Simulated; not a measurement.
# SrLuNb3: from a guess to a relaxed structure

Aim: relax a trial structure of SrLuNb3 and see where it ends.

Method: DFT PBE, scalar-relativistic, plane waves, PAW.

1 further run of the same task is left out (it didn't finish).

## Step 1: The structure to begin with

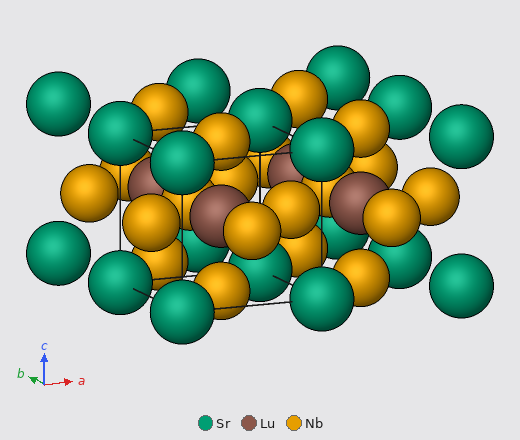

The starting structure, seen slightly off an axis (strontium teal, lutetium brown, niobium amber). 2×2×1 cells are drawn. Atoms on the faces are drawn again on the opposite ones.

Coordinates:

```
Sr Lu Nb
1.0
     4.39278    0.00000    0.00000
     0.00000    4.39278    0.00000
     0.00000    0.00000    4.39278
Sr Lu Nb
1 1 3
Cartesian
  0.0000 0.0000 0.0000
  2.1964 2.1964 2.1964
  2.1964 2.1964 0.0000
  0.0000 2.1964 2.1964
  2.1964 0.0000 2.1964
```

Recipe of the guess: species swapped into a database cell of CeVO3 (Pm-3m, No. 221), with Sr on the Ce sites, Lu on the V sites and Nb on the O sites. Its size is a rough estimate.

## Step 2: A first look at the guess

Input file input.yaml:

```yaml
crystal:
  lattice:
    - [4.39277784, 0.0, 0.0]
    - [0.0, 4.39277784, 0.0]
    - [0.0, 0.0, 4.39277784]
  atoms:
    - { symbol: Sr, position: [0.0, 0.0, 0.0] }
    - { symbol: Lu, position: [0.5, 0.5, 0.5] }
    - { symbol: Nb, position: [0.5, 0.5, 0.0] }
    - { symbol: Nb, position: [0.0, 0.5, 0.5] }
    - { symbol: Nb, position: [0.5, 0.0, 0.5] }
basis:
  ecutwfc: 420
kpoints:
  mp_grid: { grid: [4, 4, 4] }
hamiltonian:
  xc: pbe
scf:
  occupations: { method: gaussian, width: 0.1 }
  lower_state_search: "off"
output:
  forces: true
  stress: true
  eigenvalues: true
```

The run is started by

```sh
dft run input.yaml --threads 1 --pin off --max-ram 2048MiB --backend cpu --events-out ev --progress --plain --runs-dir out
```

The log of the run (excerpt; [...] marks lines left out):

```text
Warning: RAYON_NUM_THREADS=1 ignored (pool sized by the plan → 1); use --threads N
[...]
Pseudopotentials: kind: paw
Pseudopotential: Sr, paw, valence charge 10, recommended cutoff 420 eV (normal), Sr.paw
Pseudopotential: Lu, paw, valence charge 25, recommended cutoff 420 eV (normal), Lu.paw
Pseudopotential: Nb, paw, valence charge 13, recommended cutoff 420 eV (normal), Nb.paw
Functional definition: PBE
[...]
Crystal: 5 atoms, lattice volume = 84.765 Å³
Basis set: ecut = 420 eV, 1647 PW (Γ), exchange–correlation on 60×60×60 points (8 copies of the dense FFT grid, shifted against one another)
Bands: 45, of which v1, the nominal top of the filled ones, is band 37 counted from 1 (36 counted from 0)
[...]
SCF converged after 10 iterations
Free energy (F): -31917.367228 eV
[...]
E sigma→0 (E₀):  -31917.350208 eV
Entropy (-TS):   -0.034040 eV (-6.808 meV/atom)
Fermi energy:    19.831484 eV
[...]
--- Forces (eV/Å), atoms counted from 1 ---
  atom   1  Sr    -0.00000000     0.00000000    -0.00000000
  atom   2  Lu     0.00000000    -0.00000000     0.00000000
  atom   3  Nb     0.00000000    -0.00000000    -0.00000000
  atom   4  Nb     0.00000000     0.00000000    -0.00000000
  atom   5  Nb    -0.00000000    -0.00000000     0.00000000
[...]
--- Stress (GPa, compression-positive) ---
       73.514668      -0.000000       0.000000
        0.000000      73.514668       0.000000
        0.000000       0.000000      73.514668
  P = ⅓ Tr σ = 73.5147 GPa (735.147 kbar)
--- Band table (eV; the first three rows and the last of 10) ---
[...]
```

Wall time 4 s (1 thread of Arm Neoverse V1, shared host); peak memory 0.36 GiB.

Read-out: pressure 73.5 GPa, largest force 0.00 eV/Å, gap on this mesh none (metal). A cheap, loose relaxation comes first.

(Continued in part 2 of 3.)
